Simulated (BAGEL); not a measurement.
# PBE0/def2-SVP (density fitting with qzvpp-jkfit) run of C2H4AlFO (SMILES C=C[O][AlH][F])

What is the energy change on altering one bond length of C2H4AlFO at PBE0/def2-SVP (density fitting with qzvpp-jkfit)? 

Program for the calculation: BAGEL 1.2.2.

**1. The molecule**

C2H4AlFO: 9 atoms, total charge 0, spin state singlet. SMILES: `C=C[O][AlH][F]`. Geometry: relaxed at PBE0-D4/def2-TZVP. This is one conformer, not always the lowest.

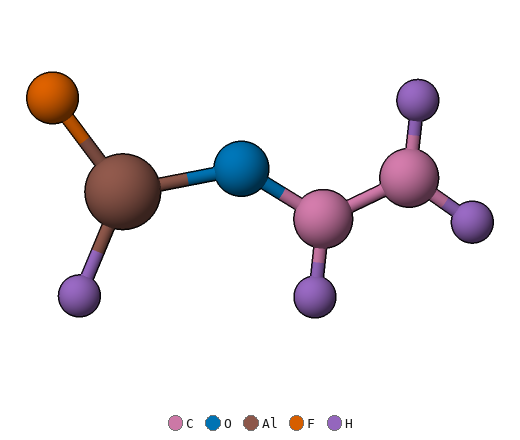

The structure, seen from a chosen angle (carbon pink, oxygen blue, aluminium brown, fluorine orange, hydrogen purple).

**2. The energy at PBE0/def2-SVP (density fitting with qzvpp-jkfit)**

File input.json:

```json
{ "bagel" : [

{
  "title" : "molecule",
  "basis" : "svp",
  "df_basis" : "qzvpp-jkfit",
  "angstrom" : "true",
  "geometry" : [
    { "atom" : "C", "xyz" : [   -1.562000,   -0.360100,    1.103900 ] },
    { "atom" : "C", "xyz" : [   -0.728000,   -0.312900,    0.075500 ] },
    { "atom" : "O", "xyz" : [    0.490300,    0.256500,    0.139600 ] },
    { "atom" : "Al", "xyz" : [    1.800800,    0.519300,   -0.884800 ] },
    { "atom" : "F", "xyz" : [    3.087600,    1.301600,   -0.235000 ] },
    { "atom" : "H", "xyz" : [   -1.297700,    0.065300,    2.064100 ] },
    { "atom" : "H", "xyz" : [   -2.527700,   -0.832200,    0.988500 ] },
    { "atom" : "H", "xyz" : [   -0.999000,   -0.743100,   -0.888800 ] },
    { "atom" : "H", "xyz" : [    1.824300,    0.059200,   -2.380300 ] }
  ]
},
{
  "title" : "ks",
  "xc_func" : "pbe0"
},
{
  "title" : "print",
  "file" : "orbitals.molden",
  "orbitals" : "true"
}

]}
```

Run with:

```bash
$ BAGEL_NUM_THREADS=1 BAGEL input.json > input.out
```

The program printed:

```text
* using 1 threads per process

  ===============================================================
  ===============================================================

  *** Geometry ***

  { "atom" : "C", "xyz" : [     -2.951752,     -0.680490,      2.086069 ] },
  { "atom" : "C", "xyz" : [     -1.375721,     -0.591295,      0.142674 ] },
  { "atom" : "O", "xyz" : [      0.926533,      0.484715,      0.263806 ] },
  { "atom" : "Al", "xyz" : [      3.403019,      0.981335,     -1.672030 ] },
  { "atom" : "F", "xyz" : [      5.834718,      2.459668,     -0.444086 ] },
  { "atom" : "H", "xyz" : [     -2.452298,      0.123399,      3.900584 ] },
  { "atom" : "H", "xyz" : [     -4.776661,     -1.572630,      1.867994 ] },
  { "atom" : "H", "xyz" : [     -1.887836,     -1.404255,     -1.679589 ] },
  { "atom" : "H", "xyz" : [      3.447427,      0.111872,     -4.498115 ] },

  Number of auxiliary basis functions:      504

  Since a DF basis is specified, we compute 2- and 3-index integrals:
    o Being stored without compression. Storage requirement is 0.036 GB

  Number of basis functions:       94
  Number of electrons      :       46

    * METHOD: MOLECULE                             0.22

  *** Kohn-Sham DFT ***

    * Removing 15927 points whose weight is below 1.00e-10
    * Grid points: 118227

  === Nuclear Repulsion ===
   201.7230381558

       - DIIS with orbital gradients will be used.

  === KS iteration (pbe0 / svp) ===
      0       -457.04159052          0.16121565           0.38
      1       -385.81853509          0.15782045           0.36
      2       -386.34760946          0.18068443           0.37
      3       -477.91420598          0.11158701           0.36
      4       -484.87753503          0.08857302           0.35
      5       -492.18003710          0.05255407           0.36
      6       -495.23700926          0.02226944           0.37
      7       -495.49351441          0.00906373           0.37
      8       -495.53625657          0.00378429           0.36
      9       -495.54043715          0.00264408           0.36
     10       -495.54412286          0.00039870           0.36
     11       -495.54418582          0.00018908           0.36
     12       -495.54418796          0.00017678           0.36
     13       -495.54420659          0.00003482           0.36
     14       -495.54420726          0.00000753           0.37
     15       -495.54420729          0.00000279           0.36
     16       -495.54420729          0.00000070           0.35
     17       -495.54420730          0.00000024           0.36
     18       -495.54420730          0.00000003           0.36
     19       -495.54420730          0.00000001           0.36
    * SCF iteration converged.

    * Permanent dipole moment:
           (    0.337658,     0.324590,     0.538087) a.u.

    * METHOD: KS                                   7.82

    * METHOD: PRINT                                0.02

  ===============================================================
```

Wall time 8.4 s (1 thread of Arm Neoverse V2, shared host); peak memory 0.52 GiB.

**3. The distorted shape**

File calc.json:

```json
{ "bagel": [

{
  "title": "molecule",
  "basis": "svp",
  "df_basis": "qzvpp-jkfit",
  "angstrom": "true",
  "geometry": [
    { "atom": "C", "xyz": [   -1.694140,   -0.572784,    0.623836 ] },
    { "atom": "C", "xyz": [   -0.860140,   -0.525584,   -0.404564 ] },
    { "atom": "O", "xyz": [    0.358160,    0.043816,   -0.340464 ] },
    { "atom": "Al", "xyz": [    1.668660,    0.306616,   -1.364864 ] },
    { "atom": "F", "xyz": [    2.955460,    1.088916,   -0.715064 ] },
    { "atom": "H", "xyz": [   -1.297700,    0.065300,    2.064100 ] },
    { "atom": "H", "xyz": [   -2.659840,   -1.044884,    0.508436 ] },
    { "atom": "H", "xyz": [   -1.131140,   -0.955784,   -1.368864 ] },
    { "atom": "H", "xyz": [    1.692160,   -0.153484,   -2.860364 ] }
  ]
},
{
  "title": "ks",
  "xc_func": "pbe0"
},
{
  "title": "print",
  "file": "orbitals.molden",
  "orbitals": "true"
}

]}
```

Run with:

```bash
$ BAGEL_NUM_THREADS=1 BAGEL calc.json > calc.out
```

The program printed:

```text
* using 1 threads per process

  ===============================================================
  ===============================================================

  *** Geometry ***

  { "atom" : "C", "xyz" : [     -3.201461,     -1.082405,      1.178879 ] },
  { "atom" : "C", "xyz" : [     -1.625429,     -0.993210,     -0.764515 ] },
  { "atom" : "O", "xyz" : [      0.676824,      0.082800,     -0.643384 ] },
  { "atom" : "Al", "xyz" : [      3.153310,      0.579420,     -2.579219 ] },
  { "atom" : "F", "xyz" : [      5.585010,      2.057753,     -1.351275 ] },
  { "atom" : "H", "xyz" : [     -2.452298,      0.123399,      3.900584 ] },
  { "atom" : "H", "xyz" : [     -5.026369,     -1.974545,      0.960805 ] },
  { "atom" : "H", "xyz" : [     -2.137545,     -1.806170,     -2.586778 ] },
  { "atom" : "H", "xyz" : [      3.197719,     -0.290043,     -5.405305 ] },

  Number of auxiliary basis functions:      504

  Since a DF basis is specified, we compute 2- and 3-index integrals:
    o Being stored without compression. Storage requirement is 0.036 GB

  Number of basis functions:       94
  Number of electrons      :       46

    * METHOD: MOLECULE                             0.22

  *** Kohn-Sham DFT ***

    * Removing 15409 points whose weight is below 1.00e-10
    * Grid points: 118745

  === Nuclear Repulsion ===
   200.1243604104

       - DIIS with orbital gradients will be used.

  === KS iteration (pbe0 / svp) ===
      0       -456.15283440          0.15350683           0.37
      1       -389.09435441          0.15811288           0.36
      2       -387.05962282          0.18064536           0.36
      3       -478.54421944          0.11175413           0.36
      4       -484.14568217          0.07975652           0.36
      5       -488.31184543          0.07096999           0.36
      6       -495.24755337          0.01823346           0.36
      7       -495.31463651          0.01587061           0.35
      8       -495.45118762          0.00460073           0.36
      9       -495.46120019          0.00254716           0.36
     10       -495.46478033          0.00056183           0.36
     11       -495.46495660          0.00015139           0.36
     12       -495.46496975          0.00004975           0.36
     13       -495.46497109          0.00001181           0.37
     14       -495.46497119          0.00000298           0.37
     15       -495.46497119          0.00000216           0.36
     16       -495.46497119          0.00000033           0.36
     17       -495.46497119          0.00000009           0.36
     18       -495.46497119          0.00000007           0.37
     19       -495.46497119          0.00000002           0.36
     20       -495.46497119          0.00000000           0.36
    * SCF iteration converged.

    * Permanent dipole moment:
           (    0.344073,     0.362972,     0.649162) a.u.

    * METHOD: KS                                   8.16

    * METHOD: PRINT                                0.02

  ===============================================================
```

Wall time 8.7 s (1 thread of Arm Neoverse V2, shared host); peak memory 0.52 GiB.

**4. Results**

Level: PBE0/def2-SVP (density fitting with qzvpp-jkfit).

```
                                                         quantity          value
                                        first shape: total energy  -495.54421 Eh
                                       first shape: dipole moment         1.81 D
                                         first shape: HOMO energy       -6.88 eV
                                         first shape: LUMO energy       -0.59 eV
                                       first shape: HOMO–LUMO gap        6.29 eV
                                    distorted shape: total energy  -495.46497 Eh
                                   distorted shape: dipole moment         2.08 D
                                     distorted shape: HOMO energy       -6.99 eV
                                     distorted shape: LUMO energy       -0.61 eV
                                   distorted shape: HOMO–LUMO gap        6.38 eV
energy change with the C1–H6 bond stretched from 1.083 to 1.624 Å       2.156 eV
```

With the C1–H6 bond stretched from 1.083 to 1.624 Å the energy rises by 2.16 eV (208 kJ/mol). The first shape isn't relaxed at this level, so the change isn't measured from a minimum.
